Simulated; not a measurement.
# H₂ on a two-dimensional sheet of MgO of the honeycomb type: bond length against height over the surface, part 3 of 3

Aim: map the energy of H₂ on a two-dimensional sheet of MgO of the honeycomb type (8 atoms of substrate and one adsorbate in a 2 × 2 cell) over two coordinates, and find its wells, ridges and stiffness.

DFT PBE+D3(BJ), scalar-relativistic, plane waves, PAW.

## 8. Grid point (1.495 Å, 1.41 Å)

input.yaml reads:

```yaml
crystal:
  lattice:
    - [6.5890342344, 0.0, 0.0]
    - [-3.2945171172, 5.7062710334, 0.0]
    - [0.0, 0.0, 18.0]
  atoms:
    - { symbol: Mg, position: [0.1666666667, 0.3333333333, 0.2222222222] }
    - { symbol: Mg, position: [0.1666666667, 0.8333333333, 0.2222222222] }
    - { symbol: Mg, position: [0.6666666667, 0.3333333333, 0.2222222222] }
    - { symbol: Mg, position: [0.6666666667, 0.8333333333, 0.2222222222] }
    - { symbol: O, position: [0.3333333333, 0.1666666667, 0.2222222222] }
    - { symbol: O, position: [0.3333333333, 0.6666666667, 0.2222222222] }
    - { symbol: O, position: [0.8333333333, 0.1666666667, 0.2222222222] }
    - { symbol: O, position: [0.8333333333, 0.6666666667, 0.2222222222] }
    - { symbol: H, position: [0.8634471306, 0.8634449975, 0.3005555556] }
    - { symbol: H, position: [0.6365528694, 0.6365550025, 0.3005555556] }
basis:
  ecutwfc: 420
kpoints:
  mp_grid: { grid: [6, 6, 1] }
hamiltonian:
  xc: pbe
  pseudopotentials: { kind: paw, paw: { folder: soft_1 } }
  dispersion: d3bj
scf:
  occupations: { method: gaussian, width: 0.05 }
output:
  forces: true
  eigenvalues: true
efield:
  axis: 3
  dipole_correction: true
  ramp_width: 0.04
```

Started as:

```sh
> dft run input.yaml --threads 1 --pin off --max-ram 3072MiB --backend cpu --events-out ev --progress --plain --runs-dir out
```

Standard output:

```text
Warning: the atoms were moved onto the symmetric positions of the space group found under crystal.symmetry.tolerance 1.0e-5 (fractional; no operation is sought that the atoms, as they stand in a round, miss by more than twice it, and no atom is moved by as much as it), and the run uses the moved positions. Before a round's move an operation carried an atom to 2.43e-5 Å from where it should land, the largest such distance. Atom 8 (counting from 0) moved farthest, by 1.22e-5 Å; the longest move in fractions of the cell, of whichever atom, is 0.15 of the tolerance, in 1 round. To run the atoms as typed, lower crystal.symmetry.tolerance until the operations that they miss are no longer found, or set crystal.symmetry.detect: false (a key that needs symmetry detection or time reversal refuses this as the deck is read). The positions used, in the order of the run's atom list: position: [0.1666666667, 0.3333333333, 0.2222222222]; position: [0.1666666667, 0.8333333333, 0.2222222222]; position: [0.6666666667, 0.3333333333, 0.2222222222]; position: [0.6666666667, 0.8333333333, 0.2222222222]; position: [0.3333333333, 0.1666666667, 0.2222222222]; position: [0.3333333333, 0.6666666667, 0.2222222222]; position: [0.8333333333, 0.1666666667, 0.2222222222]; position: [0.8333333333, 0.6666666667, 0.2222222222]; position: [0.86344606405, 0.86344606405, 0.3005555556]; position: [0.63655393595, 0.63655393595, 0.3005555556]; The lattice was moved too: crystal.lattice keeps the space group found at crystal.symmetry.tolerance 1.0e-5 only nearly: the operation that it misses by the most changes a squared length by the fraction 1.29e-12. The run uses the lattice that is a stretch of the typed one, with no rotation, onto the one that keeps every operation to a double's rounding (on a very oblique basis the stretch itself rounds by more); the deck's lattice vector that moved farthest moved by 2.13e-12 Å. To run the lattice as typed, set crystal.symmetry.detect: false, as for the atoms. crystal.lattice made exact, in Å and degrees: [[6.589034234401841, 1.0627750091462136e-12, 0.0], [-3.2945171172, 5.706271033397875, 0.0], [0.0, 0.0, 18.0]]. Pasted over the deck's crystal.lattice, beside positions in fractional coordinates, it runs the same cell (given as lengths and angles, that cell in the form's own orientation, a rigid turn of the misfit's size from the one run here, for which a checkpoint.post_process_only pass over this run's state can be refused: where this run relaxes nothing, give such a pass this deck's own crystal.lattice, as typed; behind a relaxation, as crystal.lattice, the state's own cell, identity.cell in its checkpoint.json), and a matrix so pasted ends this notice, except on a very skew basis of the lattice, where the rounding of the pasted numbers themselves can read as a misfit: the cell is then moved again, and that move is told again. The lattice as run is in this notice's lattice.as_run_ang field (Run.prep()["deck_notices"] in Python, the deck_notice line of an events file, deck_notices of dft run --dry-run=json, or deck_notices in record.json in the deck's checkpoint.write directory).
Warning: RAYON_NUM_THREADS=1 ignored (pool sized by the plan → 1); use --threads N
Engine: dft, x86_64-unknown-linux-gnu
Pseudopotentials: kind: paw
Pseudopotential: Mg, paw, valence charge 10, recommended cutoff 420 eV (normal), <dir>
Pseudopotential: O, paw, valence charge 6, recommended cutoff 420 eV (normal), <dir>
Pseudopotential: H, paw, valence charge 1, recommended cutoff 420 eV (normal), <dir>
Functional definition: PBE
  parameter kappa = 0.804
  parameter beta = 0.06672455060314922
  exchange = pbe_x(kappa = kappa, mu = beta*pi^2/3)
  correlation = pbe_c(beta = beta)
Crystal: 10 atoms, lattice volume = 676.779 Å³
Basis set: ecut = 420 eV, 13093 PW (Γ), exchange–correlation on 90×90×250 points (8 copies of the dense FFT grid, shifted against one another)
Bands: 43, of which v1, the nominal top of the filled ones, is band 33 counted from 1 (32 counted from 0)
Symmetry: 2 space group operations
Space group: Cm (ITA 8), of the structure as read, at distance tolerance 8.8e-5 Å
k-points: 13 of 36 (time reversal used)
Non-local potential: Mg, projectors of the file, l = 0: 3, l = 1: 2, l = 2: 1
Non-local potential: O, projectors of the file, l = 0: 2, l = 1: 2, l = 2: 1
Non-local potential: H, projectors of the file, l = 0: 2, l = 1: 1
PAW form: soft (Blöchl's): semilocal exchange-correlation on the pseudo side does not see the compensation charge
PAW one-centre angular grid: Mg, 110 points (default); XC on 64 Gauss nodes
PAW one-centre angular grid: O, 110 points (default); XC on 64 Gauss nodes
PAW one-centre angular grid: H, 110 points (default); XC on 64 Gauss nodes
Initial density: superposition of atomic densities (neutral atoms: chi_scale 0, normalization atom)
Initial wavefunctions: pseudopotential atomic-orbital guess
Functional: x = pbe(κ = 0.804, μ = 0.2195149727645171), c = pbe(β = 0.06672455060314922)
SCF iter   1: F=—  HF=-10014.363576 eV  |F-HF|=—  |Δ(HF+E_count)|=         —  Δρ=7.34e-2  dr2=4.42e1  ethr=3.10e-3  p=0.000 e·Å  D=3.63e-7 V/Å  ΔV_dip=-0.00 eV  dr2_dipole=2.90e-5  V_vac-E_F(+/−)=7.75/7.75 eV  ⟨swp⟩=9.5  Hψ=2819  notcnv=0  defer=12
efield: sawtooth ramp at fractional position 0.7414 (placed from the atoms, in the widest stretch of the axis that holds none; the zero of the levels goes with the place), width 0.0400; the density the first Hamiltonian is built on has a dipole p = 0.000 e·Å; the dipole correction subtracts the counter field D = 3.63e-7 V/Å, which shifts the + side's vacuum level by -0.00 eV against the − side's; the planar-averaged density in the ramp window peaks in size at 5.5e-6 e/Å³
preconditioner: auto → Resta (q_TF=auto, 1.851 Å⁻¹)  ε∞=1.4  [insulator: Δε(μ)=3.239 eV  Ē_g=11.243 eV  σ=0.050 eV  W_gap=1.00  n_scr=64 (ndim 8)  ℏωp=7.3 eV  f_vac=0.719  D(μ)=0.00/eV (n_scr^D=0)  ε∞_Penn≈1.4  vacuum switching on, ρ_ref=9.2e-3 e/Å³]
SCF iter   2: F=—  HF=-10004.480710 eV  |F-HF|=—  |Δ(HF+E_count)|=    9.88e0  Δρ=5.64e-2  dr2=1.34e1  ethr=3.10e-3  p=-0.010 e·Å  D=-2.54e-3 V/Å  ΔV_dip=0.05 eV  dr2_dipole=4.14e-2  V_vac-E_F(+/−)=4.13/4.08 eV  ⟨swp⟩=4.6  Hψ=1326  notcnv=0  defer=58
SCF iter   3: F=—  HF=-10001.782484 eV  |F-HF|=—  |Δ(HF+E_count)|=    2.70e0  Δρ=1.10e-2  dr2=1.19e0  ethr=3.10e-3  p=-0.122 e·Å  D=-3.26e-2 V/Å  ΔV_dip=0.59 eV  dr2_dipole=1.37e-3  V_vac-E_F(+/−)=5.20/4.61 eV  ⟨swp⟩=3.2  Hψ=1019  notcnv=0  defer=61
SCF iter   4: F=—  HF=-10001.708502 eV  |F-HF|=—  |Δ(HF+E_count)|=   7.40e-2  Δρ=1.08e-2  dr2=9.03e-1  ethr=1.81e-3  p=-0.009 e·Å  D=-2.39e-3 V/Å  ΔV_dip=0.04 eV  dr2_dipole=2.61e-2  V_vac-E_F(+/−)=3.88/3.84 eV  ⟨swp⟩=3.2  Hψ=999  notcnv=0  defer=60
SCF iter   5: F=—  HF=-10001.562176 eV  |F-HF|=—  |Δ(HF+E_count)|=   1.46e-1  Δρ=3.93e-3  dr2=1.38e-1  ethr=1.37e-3  p=-0.107 e·Å  D=-2.87e-2 V/Å  ΔV_dip=0.52 eV  dr2_dipole=1.40e-3  V_vac-E_F(+/−)=4.11/3.59 eV  ⟨swp⟩=3.6  Hψ=836  notcnv=0  defer=60
SCF iter   6: F=—  HF=-10001.531844 eV  |F-HF|=—  |Δ(HF+E_count)|=   3.03e-2  Δρ=1.25e-3  dr2=1.30e-2  ethr=2.10e-4  p=-0.126 e·Å  D=-3.36e-2 V/Å  ΔV_dip=0.60 eV  dr2_dipole=8.08e-5  V_vac-E_F(+/−)=4.18/3.57 eV  ⟨swp⟩=2.8  Hψ=788  notcnv=0  defer=58
SCF iter   7: F=—  HF=-10001.529979 eV  |F-HF|=—  |Δ(HF+E_count)|=   1.86e-3  Δρ=5.40e-4  dr2=2.05e-3  ethr=1.97e-5  p=-0.130 e·Å  D=-3.48e-2 V/Å  ΔV_dip=0.63 eV  dr2_dipole=3.89e-7  V_vac-E_F(+/−)=4.26/3.64 eV  ⟨swp⟩=3.1  Hψ=800  notcnv=0  defer=58
SCF iter   8: F=—  HF=-10001.530289 eV  |F-HF|=—  |Δ(HF+E_count)|=   3.10e-4  Δρ=4.01e-4  dr2=1.56e-3  ethr=3.11e-6  p=-0.131 e·Å  D=-3.51e-2 V/Å  ΔV_dip=0.63 eV  dr2_dipole=3.29e-9  V_vac-E_F(+/−)=4.26/3.63 eV  ⟨swp⟩=2.0  Hψ=704  notcnv=0  defer=58
SCF iter   9: F=—  HF=-10001.530013 eV  |F-HF|=—  |Δ(HF+E_count)|=   2.76e-4  Δρ=1.33e-4  dr2=1.80e-4  ethr=2.37e-6  p=-0.133 e·Å  D=-3.55e-2 V/Å  ΔV_dip=0.64 eV  dr2_dipole=3.27e-7  V_vac-E_F(+/−)=4.25/3.61 eV  ⟨swp⟩=2.0  Hψ=627  notcnv=0  defer=58
SCF iter  10: F=—  HF=-10001.529979 eV  |F-HF|=—  |Δ(HF+E_count)|=   3.41e-5  Δρ=6.61e-6  dr2=2.83e-7  ethr=2.73e-7  p=-0.133 e·Å  D=-3.55e-2 V/Å  ΔV_dip=0.64 eV  dr2_dipole=7.03e-9  V_vac-E_F(+/−)=4.25/3.61 eV  ⟨swp⟩=2.0  Hψ=658  notcnv=0  defer=58
SCF iter  11: F=—  HF=-10001.529833 eV  |F-HF|=—  |Δ(HF+E_count)|=   1.46e-4  Δρ=2.26e-6  dr2=2.17e-8  ethr=1.52e-10  p=-0.133 e·Å  D=-3.55e-2 V/Å  ΔV_dip=0.64 eV  dr2_dipole=1.14e-11  V_vac-E_F(+/−)=4.25/3.61 eV  ⟨swp⟩=18.9  Hψ=3742  notcnv=0
SCF iter  12: F=-10001.529833 eV  HF=-10001.529833 eV  |F-HF|=1.81e-9  |Δ(HF+E_count)|=   7.99e-9  Δρ=8.46e-7  dr2=2.14e-9  ethr=3.28e-11  p=-0.133 e·Å  D=-3.55e-2 V/Å  ΔV_dip=0.64 eV  dr2_dipole=1.84e-11  V_vac-E_F(+/−)=4.25/3.61 eV  ⟨swp⟩=3.2  Hψ=2001  notcnv=0
SCF 1 converged in 12 iterations: F = -10001.529833 eV  dr2 = 2.14e-9
SCF converged after 12 iterations
Free energy (F): -10001.529833 eV
Harris-Foulkes:  -10001.529833 eV  (|F-HF|=1.81e-9)
Internal energy: -10001.529833 eV  (E = F + TS)
E sigma→0 (E₀):  -10001.529833 eV
Fermi energy:    -2.347001 eV
Dipole field:    D = -0.035482 V/Å  (p = -0.132706 e·Å, saw-weighted, corrected)
Work function:   Φ+ = 4.2463 eV   Φ− = 3.6075 eV
Levels:          The Fermi level and band energies are counted from a zero that moves with the ramp; work functions are not
--- Per-component energies (eV) ---
  E_band       = -1946.199075
  E_kinetic    = 985.001689
  E_local      = -33735.311384  (includes V_loc(G=0)·N_el)
  E_nonlocal   = 989.958735
  E_hartree    = 15342.150236
  E_xc         = -412.298116
  E_vxc        = -527.558559  (∫ρ·V_xc dr)
  E_paw        = -1852.437377  (= ΣΔE_a)
  E_vpaw       = -341.043438  (= ΣTr[D̂ρ^β])
  E_aug_tail   = 0.000595  (compensation charges beyond the density's cutoff)
  E_efield     = 0.002354  (sawtooth field / dipole correction)
  E_vefield    = -1.546203  (∫n·V_field dr)
  E_ewald      = 8682.153860
  E_disp       = -0.750427  (pairwise vdW)
  E_smearing   = -0.000000  (= −TS)
  E_closure    = -0.000000  (closes the sum)
  Σ components = -10001.529833   (vs F -10001.529833, Δ=0.00e0)
--- Forces (eV/Å), atoms counted from 1 ---
  atom   1  Mg    -0.03168331     0.01829237     0.11637423
  atom   2  Mg     0.40670920     0.08240171    -0.02508404
  atom   3  Mg     0.13199263    -0.39342136    -0.02508404
  atom   4  Mg    -0.95398753     0.55078495    -0.71833979
  atom   5  O      0.01307737    -0.00755022    -0.07081824
  atom   6  O     -0.09513667    -0.07461023    -0.22110473
  atom   7  O      0.01704602     0.11969589    -0.22110473
  atom   8  O      0.81847451    -0.47254648    -1.57619200
  atom   9  H     -1.36765866    -2.01494769     1.37068428
  atom  10  H      1.06116656     2.19190099     1.37068428
  max |Σ_I F_I| component: 1.52e-5 eV/Å
--- Band table (eV; the first three rows and the last of 13) ---
  k-point 0: bands = ["-76.5614", "-76.5605", "-76.3360", "-76.1473", "-43.4470", "-43.4457", "-43.2862", "-43.2720", "-43.2581", "-43.2464", "-43.2271", "-43.0377", "-43.0368", "-43.0120", "-42.8753", "-42.8564", "-20.0968", "-19.5190", "-19.2807", "-19.2399", "-8.3874", "-7.2720", "-6.6539", "-6.4173", "-5.2638", "-5.1512", "-4.9416", "-4.9082", "-4.7557", "-4.7219", "-4.4877", "-4.4862", "-3.5452", "-1.4858", "-0.2612", "1.0175", "1.4962", "2.4936", "2.5889", "3.1266", "3.2519", "3.3037", "3.3565"]
  k-point 1: bands = ["-76.5613", "-76.5606", "-76.3360", "-76.1473", "-43.4469", "-43.4458", "-43.2851", "-43.2725", "-43.2576", "-43.2473", "-43.2271", "-43.0376", "-43.0369", "-43.0120", "-42.8754", "-42.8566", "-20.0833", "-19.5172", "-19.2864", "-19.2537", "-8.3669", "-7.1858", "-6.5749", "-6.3671", "-5.3812", "-5.1874", "-4.9950", "-4.9360", "-4.8862", "-4.7648", "-4.5271", "-4.4881", "-3.4561", "-1.4957", "-0.0904", "1.1395", "1.6330", "2.5754", "2.6419", "2.7056", "2.9780", "3.0962", "3.1845"]
  k-point 2: bands = ["-76.5612", "-76.5608", "-76.3360", "-76.1473", "-43.4467", "-43.4460", "-43.2824", "-43.2742", "-43.2562", "-43.2494", "-43.2271", "-43.0374", "-43.0370", "-43.0120", "-42.8755", "-42.8570", "-20.0549", "-19.5117", "-19.3136", "-19.2686", "-8.3248", "-6.9651", "-6.3884", "-6.2311", "-5.6630", "-5.3258", "-5.2720", "-5.0261", "-4.9532", "-4.7994", "-4.5959", "-4.4973", "-3.3119", "-1.5031", "0.3367", "1.4487", "1.7425", "2.0344", "2.5352", "2.8897", "2.9681", "3.0528", "3.0918"]
  k-point 12: bands = ["-76.5614", "-76.5605", "-76.3360", "-76.1473", "-43.4470", "-43.4457", "-43.2859", "-43.2717", "-43.2572", "-43.2462", "-43.2271", "-43.0380", "-43.0376", "-43.0120", "-42.8758", "-42.8565", "-20.0410", "-19.4677", "-19.4016", "-19.2429", "-8.2503", "-6.9978", "-6.2516", "-5.9598", "-5.7707", "-5.5442", "-5.4629", "-5.1459", "-4.9217", "-4.7643", "-4.6877", "-4.5073", "-3.1735", "-1.3701", "0.5428", "0.9883", "1.6209", "2.1423", "2.6523", "2.7179", "2.8961", "2.9744", "3.3057"]
```

It took 13 s on 1 thread of AMD EPYC 9R45 (Zen 5), shared host; peak memory 0.81 GiB.

Read from this run: gap on the mesh 1.65 eV; ionisation potential 5.07 eV (top face), 4.43 eV (bottom face); electron affinity 3.42 eV (top face), 2.78 eV (bottom face); dipole along +c -0.133 e·Å per cell.

## 9. Point (1.849 Å, 0.45 Å)

input.yaml: that of step 8 with these lines changed.

```diff
@@ -14,4 +14,4 @@
     - { symbol: O, position: [0.8333333333, 0.6666666667, 0.2222222222] }
-    - { symbol: H, position: [0.8634471306, 0.8634449975, 0.3005555556] }
-    - { symbol: H, position: [0.6365528694, 0.6365550025, 0.3005555556] }
+    - { symbol: H, position: [0.890310197, 0.8903075588, 0.2472222222] }
+    - { symbol: H, position: [0.609689803, 0.6096924412, 0.2472222222] }
 basis:
```

Started as:

```sh
> dft run input.yaml --threads 1 --pin off --max-ram 3072MiB --backend cpu --events-out ev --progress --plain --runs-dir out
```

Standard output, cut to the lines that bear on the results:

```text
[...]
SCF converged after 12 iterations
Free energy (F): -9996.956184 eV
[...]
E sigma→0 (E₀):  -9996.954137 eV
Entropy (-TS):   -0.004094 eV (-0.409 meV/atom)
Fermi energy:    -1.363203 eV
Dipole field:    D = -0.024706 V/Å  (p = -0.092402 e·Å, saw-weighted, corrected)
Work function:   Φ+ = 3.2201 eV   Φ− = 2.7755 eV
[...]
  atom   2  Mg     1.25873061     0.78048537     0.04490373
  atom   3  Mg    -0.04655485    -1.48033537     0.04490373
  atom   4  Mg    -7.47954285     4.31831608    -3.55482933
  atom   5  O      0.17654614    -0.10192896    -0.23011481
  atom   6  O     -0.41943770     0.00785790    -0.30355407
  atom   7  O     -0.21652399     0.35931475    -0.30355407
  atom   8  O      0.37518777    -0.21661476    -1.07613949
[...]
--- Band table (eV; the first three rows and the last of 13) ---
[...]
```

It took 11 s on 1 thread of AMD EPYC 9R45 (Zen 5), shared host; peak memory 0.8 GiB.

Read from this run: work function 3.22 eV (top face), 2.78 eV (bottom face); dipole along +c -0.092 e·Å per cell.

## 10. The run at (2.650 Å, 0.45 Å)

input.yaml: that of step 9 with these lines changed.

```diff
@@ -14,4 +14,4 @@
     - { symbol: O, position: [0.8333333333, 0.6666666667, 0.2222222222] }
-    - { symbol: H, position: [0.890310197, 0.8903075588, 0.2472222222] }
-    - { symbol: H, position: [0.609689803, 0.6096924412, 0.2472222222] }
+    - { symbol: H, position: [0.951093576, 0.9510897949, 0.2472222222] }
+    - { symbol: H, position: [0.548906424, 0.5489102051, 0.2472222222] }
 basis:
```

Started as:

```sh
> dft run input.yaml --threads 1 --pin off --max-ram 3072MiB --backend cpu --events-out ev --progress --plain --runs-dir out
```

Standard output, cut to the lines that bear on the results:

```text
[...]
SCF converged after 11 iterations
Free energy (F): -9999.303562 eV
[...]
E sigma→0 (E₀):  -9999.302974 eV
Entropy (-TS):   -0.001176 eV (-0.118 meV/atom)
Fermi energy:    -1.508652 eV
Dipole field:    D = -0.020863 V/Å  (p = -0.078030 e·Å, saw-weighted, corrected)
Work function:   Φ+ = 3.2846 eV   Φ− = 2.9091 eV
[...]
  atom   2  Mg     0.73884690     0.38488909     0.06303389
  atom   3  Mg     0.03609973    -0.83230473     0.06303389
  atom   4  Mg    -1.66218766     0.95966449    -0.66001780
  atom   5  O      0.16041196    -0.09261389    -0.28453567
  atom   6  O     -0.47481560     0.13376755    -0.26762492
  atom   7  O     -0.35325389     0.34431860    -0.26762492
  atom   8  O     -0.26595521     0.15354931    -0.37167657
[...]
--- Band table (eV; the first three rows and the last of 13) ---
[...]
```

Wall time 11 s (1 thread of AMD EPYC 9R45 (Zen 5), shared host); peak memory 0.8 GiB.

From the log: work function 3.28 eV (top face), 2.91 eV (bottom face); gap on the mesh 0.10 eV, too small against the smearing to count; dipole along +c -0.078 e·Å per cell.

## 11. Energy over the grid

52 points were computed, and 20 have no value (skipped by design, atoms too close, or no result). Energies in eV, from the lowest computed point:

```tsv
height of the H2 axis above the plane of Mg1 (Å) ↓, distance H9-H10 (Å) →	0.650	0.750	0.919	1.181	1.495	1.849	2.235	2.650
3.60	0.2	0.0	0.3	1.5	–	–	–	–
3.00	0.2	0.0	0.3	1.4	–	–	–	–
2.60	0.3	0.0	0.3	1.5	–	–	–	–
2.05	0.5	0.3	0.6	1.6	2.9	–	–	–
1.73	0.9	0.7	1.0	2.1	3.2	4.1	4.7	5.0
1.41	2.0	1.8	2.0	2.9	3.8	4.5	4.8	5.0
1.09	4.3	4.0	4.1	4.6	5.1	5.3	5.3	5.2
0.77	–	8.5	8.1	7.8	7.3	6.7	6.0	5.5
0.45	–	–	–	–	10.2	8.4	7.0	6.0
```

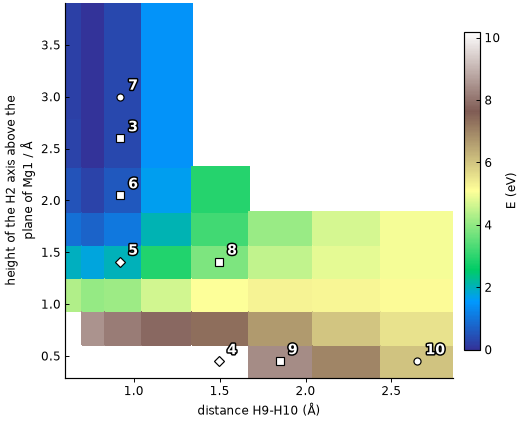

The map; numbers mark the steps of this session that print a point's run. The picture shows one coloured cell a grid point, blanks where no value was computed.

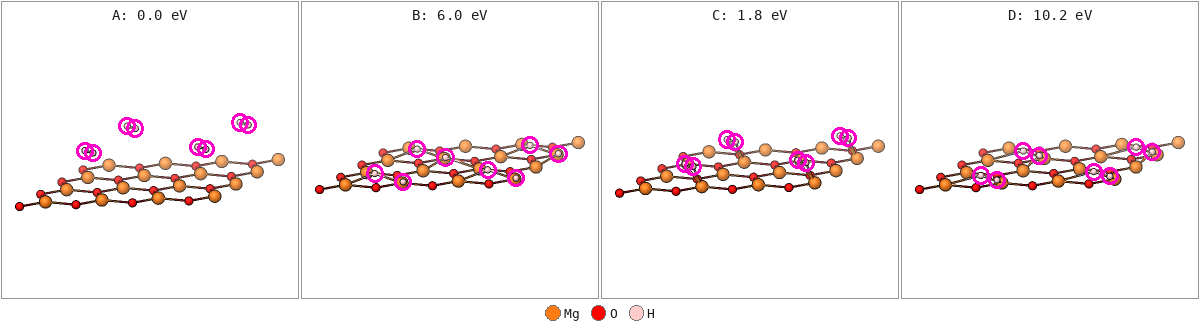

Structures on the grid, at one scale: A at (0.750 Å, 3.00 Å); B at (2.650 Å, 0.45 Å); C at (0.750 Å, 1.41 Å); D at (1.495 Å, 0.45 Å). Rings mark the moved atoms.

Geometry at the lowest point:

```xyz
10
Lattice="6.589 0.000 0.000 -3.295 5.706 0.000 0.000 0.000 18.000" Properties=species:S:1:pos:R:3 pbc="T T T"
Mg    0.000    1.902    4.000
Mg   -1.647    4.755    4.000
Mg    3.295    1.902    4.000
Mg    1.647    4.755    4.000
O     1.647    0.951    4.000
O     0.000    3.804    4.000
O     4.942    0.951    4.000
O     3.295    3.804    4.000
H     2.658    4.604    7.000
H     2.283    3.955    7.000
```

On the same grid, dipole moment (e·Å):

| height of the H2 axis above the plane of Mg1 (Å) ↓, distance H9-H10 (Å) → | 0.650 | 0.750 | 0.919 | 1.181 | 1.495 | 1.849 | 2.235 | 2.650 |
| --- | --- | --- | --- | --- | --- | --- | --- | --- |
| 3.60 | 0.00 | 0.00 | 0.00 | 0.00 | – | – | – | – |
| 3.00 | 0.01 | 0.01 | 0.01 | 0.00 | – | – | – | – |
| 2.60 | 0.02 | 0.01 | 0.01 | 0.00 | – | – | – | – |
| 2.05 | 0.03 | 0.02 | 0.01 | −0.02 | −0.07 | – | – | – |
| 1.73 | 0.02 | 0.01 | 0.00 | −0.04 | −0.10 | −0.17 | −0.22 | −0.26 |
| 1.41 | 0.01 | −0.01 | −0.03 | −0.08 | −0.13 | −0.18 | −0.22 | −0.25 |
| 1.09 | −0.03 | −0.04 | −0.07 | −0.12 | −0.15 | −0.18 | −0.20 | −0.21 |
| 0.77 | – | −0.09 | −0.11 | −0.14 | −0.15 | −0.15 | −0.15 | −0.14 |
| 0.45 | – | – | – | – | −0.11 | −0.09 | −0.08 | −0.08 |

## 12. Summary of results

The summary covers parts 1 to 3.

| quantity | value |
| --- | --- |
| lowest point | (0.750 Å, 3.00 Å) |
| highest computed point (blank points may lie higher) | (1.495 Å, 0.45 Å), 10.2 eV above the lowest |
| dipole moment (e·Å) | −0.26 at (2.650 Å, 1.73 Å) to 0.03 at (0.650 Å, 2.05 Å); 0.01 at the lowest point |
| time for all points | 10 min on 1 thread, shared host |

What this shows: The lowest computed point is at (0.750 Å, 3.00 Å). The highest computed point, (1.495 Å, 0.45 Å), lies 10.2 eV above the lowest. The runs have no spin polarisation, so an open-shell adsorbate far from the surface lies too high. The gap on the mesh closes on part of the grid. Spin polarisation is off in the runs that give these values; a magnetic solution could lie lower. Where forces pass 15 eV/Å atoms stand far too close, the PAW spheres overlap strongly and those numbers are rough.
